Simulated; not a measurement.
# NaCd: what a guessed cell relaxes into, part 2 of 3

Aim: relax a trial structure of NaCd and see where it ends.

DFT PBE, scalar-relativistic, plane waves, PAW. Earlier steps stand in the parts before.

## (3) Rough relaxation on the coarse mesh

File input.yaml:

```yaml
crystal:
  lattice:
    - [0.0, 2.8513975, 2.8513975]
    - [2.8513975, 0.0, 2.8513975]
    - [2.8513975, 2.8513975, 0.0]
  atoms:
    - { symbol: Na, position: [0.5, 0.5, 0.5] }
    - { symbol: Cd, position: [0.0, 0.0, 0.0] }
basis:
  ecutwfc: 420
kpoints:
  mp_grid: { grid: [6, 6, 6] }
hamiltonian:
  xc: pbe
scf:
  occupations: { method: gaussian, width: 0.1 }
  lower_state_search: "off"
output:
  forces: true
  stress: true
  eigenvalues: true
relax:
  adjacent_minimum: "off"
  f_tol: 0.04
  max_steps: 70
  cell: { stress_tol: 0.4 }
```

Launch:

```console
$ dft run input.yaml --threads 1 --pin off --max-ram 2048MiB --backend cpu --events-out ev --progress --plain --runs-dir out
```

The program printed:

```text
Warning: RAYON_NUM_THREADS=1 ignored (pool sized by the plan → 1); use --threads N
Engine: dft, aarch64-unknown-linux-gnu
Pseudopotentials: kind: paw
Pseudopotential: Na, paw, valence charge 9, recommended cutoff 420 eV (normal), Na.paw
Pseudopotential: Cd, paw, valence charge 20, recommended cutoff 420 eV (normal), Cd.paw
Functional definition: PBE
  parameter kappa = 0.804
  parameter beta = 0.06672455060314922
  exchange = pbe_x(kappa = kappa, mu = beta*pi^2/3)
  correlation = pbe_c(beta = beta)
Crystal: 2 atoms, lattice volume = 46.366 Å³
Basis set: ecut = 420 eV, 893 PW (Γ), exchange–correlation on 54×54×54 points (8 copies of the dense FFT grid, shifted against one another)
Bands: 19, of which v1, the nominal top of the filled ones, is band 15 counted from 1 (14 counted from 0)
Symmetry: 48 space group operations
Space group: Fm-3m (ITA 225), of the structure as read, at distance tolerance 3.6e-5 Å
k-points: 16 of 216
Non-local potential: Na, projectors of the file, l = 0: 3, l = 1: 2, l = 2: 1
Non-local potential: Cd, projectors of the file, l = 0: 3, l = 1: 2, l = 2: 2, l = 3: 1
PAW form: soft (Blöchl's): semilocal exchange-correlation on the pseudo side does not see the compensation charge
PAW one-centre angular grid: Na, 110 points (default); XC on 64 Gauss nodes
PAW one-centre angular grid: Cd, 590 points (default); XC on 64 Gauss nodes
Initial density: superposition of atomic densities (neutral atoms: chi_scale 0, normalization atom), corrected by the library's trained network
Initial wavefunctions: pseudopotential atomic-orbital guess
Functional: x = pbe(κ = 0.804, μ = 0.2195149727645171), c = pbe(β = 0.06672455060314922)
SCF iter   1: F=—  HF=-9740.320214 eV  |F-HF|=—  |Δ(HF+E_count)|=         —  Δρ=1.73e-3  dr2=2.07e-3  ethr=1.77e-3  ⟨swp⟩=5.7  Hψ=1329  notcnv=0
preconditioner: auto → Kerker (q_TF=auto, 2.523 Å⁻¹)  [metal: Δε(μ)=0.058 eV  Ē_g=12.828 eV  σ=0.100 eV  W_gap=0.31  n_scr=14 (ndim 8)  ℏωp=19.7 eV  f_vac=0.000  D(μ)=1.91/eV (n_scr^D=14)]
SCF iter   2: F=—  HF=-9740.320227 eV  |F-HF|=—  |Δ(HF+E_count)|=   1.23e-5  Δρ=1.16e-3  dr2=1.02e-3  ethr=7.13e-6  ⟨swp⟩=2.5  Hψ=549  notcnv=0
SCF iter   3: F=—  HF=-9740.320060 eV  |F-HF|=—  |Δ(HF+E_count)|=   1.67e-4  Δρ=3.71e-4  dr2=1.10e-4  ethr=3.51e-6  ⟨swp⟩=1.1  Hψ=306  notcnv=0
SCF iter   4: F=—  HF=-9740.320049 eV  |F-HF|=—  |Δ(HF+E_count)|=   1.10e-5  Δρ=1.04e-4  dr2=4.77e-6  ethr=3.80e-7  ⟨swp⟩=2.6  Hψ=471  notcnv=0
SCF iter   5: F=—  HF=-9740.320066 eV  |F-HF|=—  |Δ(HF+E_count)|=   1.75e-5  Δρ=3.96e-5  dr2=4.23e-7  ethr=1.65e-8  ⟨swp⟩=2.0  Hψ=397  notcnv=0
SCF iter   6: F=-9740.320066 eV  HF=-9740.320066 eV  |F-HF|=3.14e-8  |Δ(HF+E_count)|=   2.92e-8  Δρ=1.08e-5  dr2=7.23e-8  ethr=3.45e-10  ⟨swp⟩=5.9  Hψ=1242  notcnv=0
SCF 1 converged in 6 iterations: F = -9740.320066 eV  dr2 = 7.23e-8
relax step   1: F+E_penalty+E_count = -9740.32006629 eV  Δ(F+E_penalty+E_count) = +0.000e0 eV  max|allowed force component| = 1.467e-28 eV/Å  Δτ_max = 0.0000 Å  P = +8.224 GPa  Ω = 46.366 Å³  (6 SCF iters, dr2 threshold 1.00e-7 eV, accepted)
Crystal: 2 atoms, lattice volume = 53.483 Å³
Basis set: ecut = 420 eV, 1037 PW (Γ), exchange–correlation on 54×54×54 points (8 copies of the dense FFT grid, shifted against one another)
Initial density: handed on by an earlier stage of this run
Initial wavefunctions: those handed on with the density
iter 1 solved again at ethr=6.98e-5 eV; its pass at ethr=3.10e-3 eV (dr2=2.02e-2 eV) is discarded
SCF iter   1: F=—  HF=-9740.573760 eV  |F-HF|=—  |Δ(HF+E_count)|=         —  Δρ=5.04e-3  dr2=2.28e-2  ethr=6.98e-5  ⟨swp⟩=1.1  Hψ=1759  notcnv=0
preconditioner: auto → none  [insulator: Δε(μ)=0.120 eV  Ē_g=12.340 eV  σ=0.100 eV  W_gap=0.56  n_scr=14 (ndim 8)  ℏωp=18.3 eV  f_vac=0.000  D(μ)=1.55/eV (n_scr^D=14)  ε∞_Penn≈3.2]
SCF iter   2: F=—  HF=-9740.565357 eV  |F-HF|=—  |Δ(HF+E_count)|=   8.40e-3  Δρ=2.95e-3  dr2=2.27e-3  ethr=6.98e-5  ⟨swp⟩=2.5  Hψ=544  notcnv=0
SCF iter   3: F=—  HF=-9740.564552 eV  |F-HF|=—  |Δ(HF+E_count)|=   8.05e-4  Δρ=7.17e-4  dr2=2.38e-4  ethr=7.82e-6  ⟨swp⟩=2.0  Hψ=514  notcnv=0
SCF iter   4: F=—  HF=-9740.564473 eV  |F-HF|=—  |Δ(HF+E_count)|=   7.90e-5  Δρ=1.63e-4  dr2=8.90e-6  ethr=8.22e-7  ⟨swp⟩=2.2  Hψ=353  notcnv=0
SCF iter   5: F=—  HF=-9740.564472 eV  |F-HF|=—  |Δ(HF+E_count)|=   7.93e-7  Δρ=3.65e-5  dr2=4.43e-7  ethr=3.07e-8  ⟨swp⟩=2.8  Hψ=513  notcnv=0
SCF iter   6: F=-9740.564472 eV  HF=-9740.564472 eV  |F-HF|=1.03e-8  |Δ(HF+E_count)|=   2.64e-7  Δρ=4.95e-6  dr2=1.17e-8  ethr=6.90e-10  ⟨swp⟩=5.9  Hψ=1217  notcnv=0
SCF 2 converged in 6 iterations: F = -9740.564472 eV  dr2 = 1.17e-8
relax step   2: F+E_penalty+E_count = -9740.56447220 eV  Δ(F+E_penalty+E_count) = -2.444e-1 eV  max|allowed force component| = 9.440e-29 eV/Å  Δτ_max = 0.0000 Å  P = +3.357 GPa  Ω = 53.483 Å³  energy of the carried Pulay correction = -1.338e-3 eV  (6 SCF iters, dr2 threshold 2.00e-7 eV, accepted)
Crystal: 2 atoms, lattice volume = 59.795 Å³
Basis set: ecut = 420 eV, 1211 PW (Γ), exchange–correlation on 54×54×54 points (8 copies of the dense FFT grid, shifted against one another)
iter 1 solved again at ethr=3.87e-5 eV; its pass at ethr=3.10e-3 eV (dr2=1.12e-2 eV) is discarded
SCF iter   1: F=—  HF=-9740.648046 eV  |F-HF|=—  |Δ(HF+E_count)|=         —  Δρ=3.49e-3  dr2=1.31e-2  ethr=3.87e-5  ⟨swp⟩=1.8  Hψ=1760  notcnv=0
preconditioner: auto → Kerker (q_TF=auto, 2.418 Å⁻¹)  [metal: Δε(μ)=0.092 eV  Ē_g=11.852 eV  σ=0.100 eV  W_gap=0.46  n_scr=14 (ndim 8)  ℏωp=17.3 eV  f_vac=0.000  D(μ)=1.63/eV (n_scr^D=14)]
SCF iter   2: F=—  HF=-9740.644394 eV  |F-HF|=—  |Δ(HF+E_count)|=   3.65e-3  Δρ=1.79e-3  dr2=4.26e-3  ethr=3.87e-5  ⟨swp⟩=2.4  Hψ=422  notcnv=0
SCF iter   3: F=—  HF=-9740.642691 eV  |F-HF|=—  |Δ(HF+E_count)|=   1.70e-3  Δρ=6.83e-4  dr2=7.37e-4  ethr=1.47e-5  ⟨swp⟩=2.0  Hψ=327  notcnv=0
SCF iter   4: F=—  HF=-9740.642403 eV  |F-HF|=—  |Δ(HF+E_count)|=   2.88e-4  Δρ=2.59e-4  dr2=4.12e-5  ethr=2.54e-6  ⟨swp⟩=2.0  Hψ=395  notcnv=0
SCF iter   5: F=—  HF=-9740.642430 eV  |F-HF|=—  |Δ(HF+E_count)|=   2.64e-5  Δρ=9.69e-5  dr2=4.14e-6  ethr=1.42e-7  ⟨swp⟩=2.1  Hψ=430  notcnv=0
SCF iter   6: F=—  HF=-9740.642429 eV  |F-HF|=—  |Δ(HF+E_count)|=   5.29e-7  Δρ=2.53e-5  dr2=4.01e-7  ethr=1.43e-8  ⟨swp⟩=2.0  Hψ=469  notcnv=0
SCF iter   7: F=-9740.642429 eV  HF=-9740.642429 eV  |F-HF|=1.22e-8  |Δ(HF+E_count)|=   7.79e-8  Δρ=7.86e-6  dr2=5.42e-8  ethr=6.90e-10  ⟨swp⟩=5.0  Hψ=1311  notcnv=0
SCF 3 converged in 7 iterations: F = -9740.642429 eV  dr2 = 5.42e-8
relax step   3: F+E_penalty+E_count = -9740.64242916 eV  Δ(F+E_penalty+E_count) = -7.796e-2 eV  max|allowed force component| = 1.787e-29 eV/Å  Δτ_max = 0.0000 Å  P = +0.815 GPa  Ω = 59.795 Å³  energy of the carried Pulay correction = -2.376e-3 eV  (7 SCF iters, dr2 threshold 2.00e-7 eV, accepted)
Crystal: 2 atoms, lattice volume = 62.145 Å³
Basis set: ecut = 420 eV, 1243 PW (Γ), exchange–correlation on 54×54×54 points (8 copies of the dense FFT grid, shifted against one another)
iter 1 solved again at ethr=4.32e-6 eV; its pass at ethr=3.10e-3 eV (dr2=1.25e-3 eV) is discarded
SCF iter   1: F=—  HF=-9740.648900 eV  |F-HF|=—  |Δ(HF+E_count)|=         —  Δρ=1.12e-3  dr2=1.46e-3  ethr=4.32e-6  ⟨swp⟩=1.9  Hψ=1687  notcnv=0
preconditioner: auto → Kerker (q_TF=auto, 2.403 Å⁻¹)  [metal: Δε(μ)=0.076 eV  Ē_g=11.615 eV  σ=0.100 eV  W_gap=0.39  n_scr=14 (ndim 8)  ℏωp=17.0 eV  f_vac=0.000  D(μ)=1.71/eV (n_scr^D=14)]
SCF iter   2: F=—  HF=-9740.648513 eV  |F-HF|=—  |Δ(HF+E_count)|=   3.87e-4  Δρ=6.01e-4  dr2=5.07e-4  ethr=4.32e-6  ⟨swp⟩=2.1  Hψ=455  notcnv=0
SCF iter   3: F=—  HF=-9740.648300 eV  |F-HF|=—  |Δ(HF+E_count)|=   2.12e-4  Δρ=2.16e-4  dr2=8.25e-5  ethr=1.75e-6  ⟨swp⟩=2.0  Hψ=327  notcnv=0
SCF iter   4: F=—  HF=-9740.648324 eV  |F-HF|=—  |Δ(HF+E_count)|=   2.32e-5  Δρ=9.01e-5  dr2=5.40e-6  ethr=2.85e-7  ⟨swp⟩=2.0  Hψ=395  notcnv=0
SCF iter   5: F=—  HF=-9740.648323 eV  |F-HF|=—  |Δ(HF+E_count)|=   8.72e-8  Δρ=3.63e-5  dr2=5.97e-7  ethr=1.86e-8  ⟨swp⟩=2.1  Hψ=435  notcnv=0
SCF iter   6: F=-9740.648323 eV  HF=-9740.648323 eV  |F-HF|=3.46e-9  |Δ(HF+E_count)|=   9.57e-8  Δρ=9.10e-6  dr2=5.93e-8  ethr=6.90e-10  ⟨swp⟩=5.1  Hψ=1302  notcnv=0
SCF 4 converged in 6 iterations: F = -9740.648323 eV  dr2 = 5.93e-8
relax step   4: F+E_penalty+E_count = -9740.64832336 eV  Δ(F+E_penalty+E_count) = -5.894e-3 eV  max|allowed force component| = 1.762e-29 eV/Å  Δτ_max = 0.0000 Å  P = +0.045 GPa  Ω = 62.145 Å³  energy of the carried Pulay correction = -2.732e-3 eV  (6 SCF iters, dr2 threshold 2.00e-7 eV, accepted)
Basis set: ecut = 420 eV, 1243 PW (Γ), exchange–correlation on 60×60×60 points (8 copies of the dense FFT grid, shifted against one another)
Initial wavefunctions: pseudopotential atomic-orbital guess (no wavefunctions were taken with the density)
iter 1 solved again at ethr=1.24e-7 eV; its pass at ethr=3.10e-3 eV (dr2=3.60e-5 eV) is discarded
SCF iter   1: F=—  HF=-9740.654386 eV  |F-HF|=—  |Δ(HF+E_count)|=         —  Δρ=7.63e-4  dr2=3.60e-5  ethr=1.24e-7  ⟨swp⟩=3.0  Hψ=2073  notcnv=0
preconditioner: auto → Kerker (q_TF=auto, 2.403 Å⁻¹)  [metal: Δε(μ)=0.071 eV  Ē_g=11.568 eV  σ=0.100 eV  W_gap=0.37  n_scr=14 (ndim 8)  ℏωp=17.0 eV  f_vac=0.000  D(μ)=1.73/eV (n_scr^D=14)]
SCF iter   2: F=—  HF=-9740.656892 eV  |F-HF|=—  |Δ(HF+E_count)|=   2.51e-3  Δρ=3.56e-4  dr2=5.14e-6  ethr=1.24e-7  ⟨swp⟩=2.0  Hψ=472  notcnv=0
SCF iter   3: F=—  HF=-9740.657619 eV  |F-HF|=—  |Δ(HF+E_count)|=   7.27e-4  Δρ=1.11e-4  dr2=1.01e-6  ethr=1.77e-8  ⟨swp⟩=2.0  Hψ=473  notcnv=0
SCF iter   4: F=—  HF=-9740.657697 eV  |F-HF|=—  |Δ(HF+E_count)|=   7.84e-5  Δρ=8.18e-6  dr2=5.33e-8  ethr=3.47e-9  ⟨swp⟩=2.0  Hψ=473  notcnv=0
SCF iter   5: F=—  HF=-9740.657697 eV  |F-HF|=—  |Δ(HF+E_count)|=   6.30e-8  Δρ=4.10e-6  dr2=1.81e-8  ethr=1.84e-10  ⟨swp⟩=2.1  Hψ=473  notcnv=0
SCF iter   6: F=—  HF=-9740.657697 eV  |F-HF|=—  |Δ(HF+E_count)|=   7.18e-9  Δρ=1.71e-6  dr2=2.19e-9  ethr=6.24e-11  ⟨swp⟩=2.0  Hψ=455  notcnv=0
SCF iter   7: F=-9740.657697 eV  HF=-9740.657697 eV  |F-HF|=6.00e-11  |Δ(HF+E_count)|=  5.09e-10  Δρ=2.38e-7  dr2=3.42e-11  ethr=4.41e-12  ⟨swp⟩=4.0  Hψ=854  notcnv=0
SCF 5 converged in 7 iterations: F = -9740.657697 eV  dr2 = 3.42e-11
relax step   5: F+E_penalty+E_count = -9740.65769702 eV  Δ(F+E_penalty+E_count) = -9.374e-3 eV  max|allowed force component| = 1.681e-29 eV/Å  Δτ_max = 0.0000 Å  P = +0.419 GPa  Ω = 62.145 Å³  stress off target by 4.19e-1 GPa  SCF on the basis re-selected at this cell (its energy is not comparable with the rows above)  (7 SCF iters)
basis re-selected at this cell: Δ(F+E_penalty+E_count) = -9.374e-3 eV, ΔP = +0.375 GPa vs the last step (what re-selecting the basis moved, of the pressure what is left beyond the Pulay correction that the steps carried, after the strain that the cell walked since its last selection, with what the two solves' SCF thresholds leave and, on support functions, any second-order correction that the steps lacked; it is no measure of the basis error at this ecutwfc). The dense FFT grid was sized anew with the basis: this SCF ran on 30×30×30 points, the steps before it on 27×27×27, so part of this shift can come from that change (see relax.cell in the input reference). This SCF's stress stands 4.19e-1 GPa from its target on what of the cell is left free (relax.cell.stress_tol is 4.00e-1 GPa) and its largest allowed force component is 1.68e-29 eV/Å (relax.f_tol is 4.00e-2 eV/Å): not within both, so this SCF does not close the relaxation
Crystal: 2 atoms, lattice volume = 63.486 Å³
iter 1 solved again at ethr=1.41e-6 eV; its pass at ethr=3.10e-3 eV (dr2=4.08e-4 eV) is discarded
SCF iter   1: F=—  HF=-9740.659999 eV  |F-HF|=—  |Δ(HF+E_count)|=         —  Δρ=6.23e-4  dr2=4.61e-4  ethr=1.41e-6  ⟨swp⟩=1.7  Hψ=1701  notcnv=0
preconditioner: auto → Kerker (q_TF=auto, 2.394 Å⁻¹)  [metal: Δε(μ)=0.069 eV  Ē_g=11.515 eV  σ=0.100 eV  W_gap=0.36  n_scr=14 (ndim 8)  ℏωp=16.8 eV  f_vac=0.000  D(μ)=1.74/eV (n_scr^D=14)]
SCF iter   2: F=—  HF=-9740.659882 eV  |F-HF|=—  |Δ(HF+E_count)|=   1.17e-4  Δρ=3.14e-4  dr2=1.51e-4  ethr=1.41e-6  ⟨swp⟩=2.4  Hψ=426  notcnv=0
SCF iter   3: F=—  HF=-9740.659812 eV  |F-HF|=—  |Δ(HF+E_count)|=   7.06e-5  Δρ=1.28e-4  dr2=2.93e-5  ethr=5.21e-7  ⟨swp⟩=2.0  Hψ=326  notcnv=0
SCF iter   4: F=—  HF=-9740.659799 eV  |F-HF|=—  |Δ(HF+E_count)|=   1.24e-5  Δρ=4.53e-5  dr2=1.45e-6  ethr=1.01e-7  ⟨swp⟩=2.0  Hψ=389  notcnv=0
SCF iter   5: F=-9740.659799 eV  HF=-9740.659799 eV  |F-HF|=5.96e-8  |Δ(HF+E_count)|=   6.07e-8  Δρ=1.69e-5  dr2=1.30e-7  ethr=6.90e-10  ⟨swp⟩=2.4  Hψ=1057  notcnv=0
SCF 6 converged in 5 iterations: F = -9740.659799 eV  dr2 = 1.30e-7
relax step   6: F+E_penalty+E_count = -9740.65979934 eV  Δ(F+E_penalty+E_count) = -2.102e-3 eV  max|allowed force component| = 1.308e-29 eV/Å  Δτ_max = 0.0000 Å  P = +0.136 GPa  Ω = 63.486 Å³  energy of the carried Pulay correction = -2.004e-4 eV  (5 SCF iters, dr2 threshold 2.00e-7 eV, accepted)
iter 1 solved again at ethr=6.85e-9 eV; its pass at ethr=3.10e-3 eV (dr2=1.99e-6 eV) is discarded
SCF iter   1: F=—  HF=-9740.659656 eV  |F-HF|=—  |Δ(HF+E_count)|=         —  Δρ=1.72e-4  dr2=5.42e-7  ethr=6.85e-9  ⟨swp⟩=3.6  Hψ=2145  notcnv=0
preconditioner: auto → Kerker (q_TF=auto, 2.394 Å⁻¹)  [metal: Δε(μ)=0.066 eV  Ē_g=11.488 eV  σ=0.100 eV  W_gap=0.35  n_scr=14 (ndim 8)  ℏωp=16.8 eV  f_vac=0.000  D(μ)=1.75/eV (n_scr^D=14)]
SCF iter   2: F=—  HF=-9740.659894 eV  |F-HF|=—  |Δ(HF+E_count)|=   2.38e-4  Δρ=8.76e-5  dr2=1.69e-7  ethr=1.87e-9  ⟨swp⟩=2.0  Hψ=456  notcnv=0
SCF iter   3: F=—  HF=-9740.659977 eV  |F-HF|=—  |Δ(HF+E_count)|=   8.31e-5  Δρ=3.77e-6  dr2=9.47e-9  ethr=5.82e-10  ⟨swp⟩=2.1  Hψ=457  notcnv=0
SCF iter   4: F=—  HF=-9740.659977 eV  |F-HF|=—  |Δ(HF+E_count)|=   2.02e-8  Δρ=1.93e-6  dr2=4.21e-9  ethr=4.41e-12  ⟨swp⟩=4.1  Hψ=922  notcnv=0
SCF iter   5: F=-9740.659977 eV  HF=-9740.659977 eV  |F-HF|=5.82e-11  |Δ(HF+E_count)|=   1.19e-8  Δρ=3.22e-7  dr2=8.85e-11  ethr=4.41e-12  ⟨swp⟩=2.6  Hψ=954  notcnv=0
SCF 7 converged in 5 iterations: F = -9740.659977 eV  dr2 = 8.85e-11
relax step   7: F+E_penalty+E_count = -9740.65997699 eV  Δ(F+E_penalty+E_count) = -1.777e-4 eV  max|allowed force component| = 1.939e-29 eV/Å  Δτ_max = 0.0000 Å  P = +0.132 GPa  Ω = 63.486 Å³  stress off target by 1.32e-1 GPa  SCF on the basis re-selected at this cell (its energy is not comparable with the rows above)  (5 SCF iters)
basis re-selected at this cell: Δ(F+E_penalty+E_count) = -1.777e-4 eV, ΔP = -0.004 GPa vs the last step (what re-selecting the basis moved, of the pressure what is left beyond the Pulay correction that the steps carried, after the strain that the cell walked since its last selection, with what the two solves' SCF thresholds leave and, on support functions, any second-order correction that the steps lacked; it is no measure of the basis error at this ecutwfc). This SCF's stress stands 1.32e-1 GPa from its target on what of the cell is left free (relax.cell.stress_tol is 4.00e-1 GPa) and its largest allowed force component is 1.94e-29 eV/Å (relax.f_tol is 4.00e-2 eV/Å): within both
SCF converged after 5 iterations
Free energy (F): -9740.659977 eV
Harris-Foulkes:  -9740.659977 eV  (|F-HF|=5.82e-11)
Internal energy: -9740.651212 eV  (E = F + TS)
E sigma→0 (E₀):  -9740.655595 eV
Entropy (-TS):   -0.008765 eV (-4.382 meV/atom)
Fermi energy:    5.378123 eV
--- Per-component energies (eV) ---
  E_band       = -777.555055
  E_kinetic    = 625.554291
  E_local      = -5297.958133  (includes V_loc(G=0)·N_el)
  E_nonlocal   = 146.674907
  E_hartree    = 2298.909587
  E_xc         = -214.974987
  E_vxc        = -270.624606  (∫ρ·V_xc dr)
  E_paw        = -4345.477271  (= ΣΔE_a)
  E_vpaw       = -579.021105  (= ΣTr[D̂ρ^β])
  E_aug_tail   = -0.000037  (compensation charges beyond the density's cutoff)
  E_ewald      = -2953.379568
  E_smearing   = -0.008765  (= −TS)
  E_closure    = -0.000000  (closes the sum)
  Σ components = -9740.659977   (vs F -9740.659977, Δ=0.00e0)
--- Forces (eV/Å), atoms counted from 1 ---
  atom   1  Na     0.00000000    -0.00000000    -0.00000000
  atom   2  Cd    -0.00000000     0.00000000     0.00000000
  max |Σ_I F_I| component: 3.69e-29 eV/Å
--- Stress (GPa, compression-positive) ---
        0.131942       0.000000       0.000000
        0.000000       0.131942       0.000000
        0.000000       0.000000       0.131942
  P = ⅓ Tr σ = 0.1319 GPa (1.319 kbar)
--- Band table (eV; the first three rows and the last of 16) ---
  k-point 0: bands = ["-97.3826", "-58.4328", "-58.4328", "-58.4328", "-47.1776", "-19.0992", "-19.0992", "-19.0992", "-3.2631", "-3.2631", "-3.2499", "-3.2499", "-3.2499", "0.1404", "10.5623", "10.5623", "10.5623", "13.0420", "13.0420"]
  k-point 1: bands = ["-97.3826", "-58.4328", "-58.4328", "-58.4328", "-47.1775", "-19.1007", "-19.0995", "-19.0995", "-3.2652", "-3.2652", "-3.2499", "-3.2367", "-3.2367", "0.4528", "8.3569", "10.1914", "10.1914", "12.2048", "13.6035"]
  k-point 2: bands = ["-97.3826", "-58.4329", "-58.4328", "-58.4328", "-47.1775", "-19.1037", "-19.1001", "-19.1001", "-3.2726", "-3.2726", "-3.2521", "-3.2066", "-3.2066", "1.3598", "5.6647", "9.7122", "9.7122", "11.8031", "12.8288"]
  k-point 15: bands = ["-97.3826", "-58.4329", "-58.4328", "-58.4328", "-47.1774", "-19.1036", "-19.1021", "-19.1016", "-3.3050", "-3.2635", "-3.2410", "-3.2018", "-3.1695", "3.1930", "5.1649", "6.4220", "6.7973", "11.7360", "11.9293"]
--- Relaxed structure (5 steps of the walk, 5 accepted, 2 SCFs on fresh bases) ---
  F+E_penalty+E_count = -9740.65997699 eV   max|allowed force component| = 1.939e-29 eV/Å   (the final SCF, on the basis selected at the relaxed cell)
  cell:  # Å, volume = 63.4857 Å³
    - [4.1527282068099046e-33, 3.1662746158291735, 3.1662746158291735]
    - [3.1662746158291735, -6.59850678259979e-33, 3.1662746158291735]
    - [3.1662746158291735, 3.1662746158291735, -6.827798524080089e-33]
  atoms:
    - { symbol: Na, position: [0.5, 0.5, 0.5] }
    - { symbol: Cd, position: [-3.7824286822749616e-33, 5.1332960688020915e-33, 1.5309830380632572e-33] }
```

Run time: 8.5 s. Hardware: 1 thread of Arm Neoverse V1, shared host; peak memory 0.3 GiB.

Step by step:

```csv
step,E - E(step 1) (eV/cell),largest force component (eV/Å),pressure (GPa),volume (Å³)
1,0.0000,0.0000,8.22,46.37
2,-0.2444,0.0000,3.36,53.48
3,-0.3224,0.0000,0.82,59.80
4,-0.3283,0.0000,0.04,62.14
5,-0.3376,0.0000,0.42,62.14
6,-0.3397,0.0000,0.14,63.49
7,-0.3399,0.0000,0.13,63.49
```

Step 1 is the start. Steps 5, 7 each repeat the geometry before them on a plane-wave basis chosen anew, so the energy can jump there without any move.

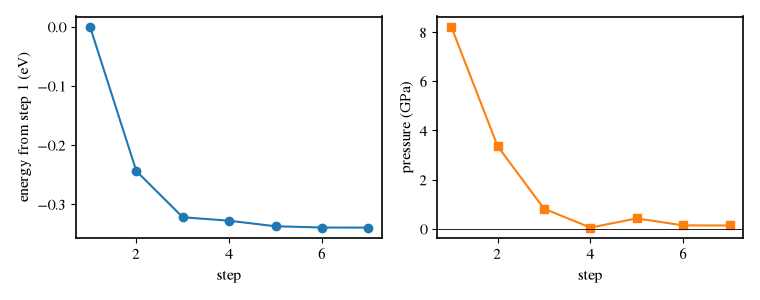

Energy and pressure along the relaxation.

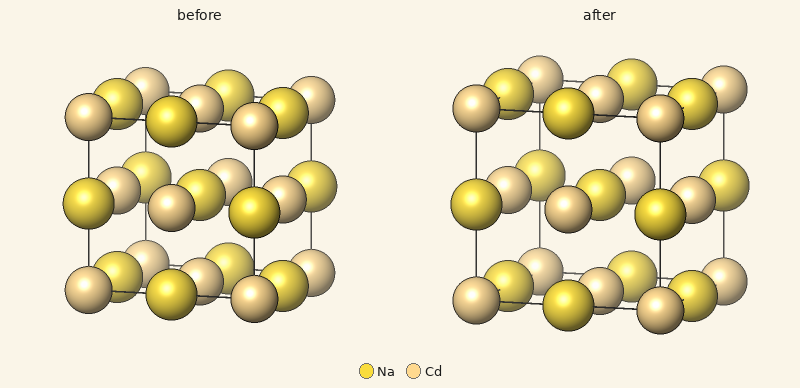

The structure before (left) and after (right) the relaxation, drawn at the same scale.

Lengths and angles in the start's conventional setting:

|  | before | after | change |
| --- | --- | --- | --- |
| a (Å) | 5.703 | 6.333 | +11.0 % |
| b (Å) | 5.703 | 6.333 | +11.0 % |
| c (Å) | 5.703 | 6.333 | +11.0 % |
| volume (Å³/atom) | 23.18 | 31.74 | +36.9 % |
| shortest distance (Å) | 2.851 | 3.166 | +11.0 % |
| space group (0.01 Å) | Fm-3m | Fm-3m | same |

The run keeps the 48 symmetry operations of the start, so it could not have lowered the symmetry.

(Continued in part 3 of 3.)
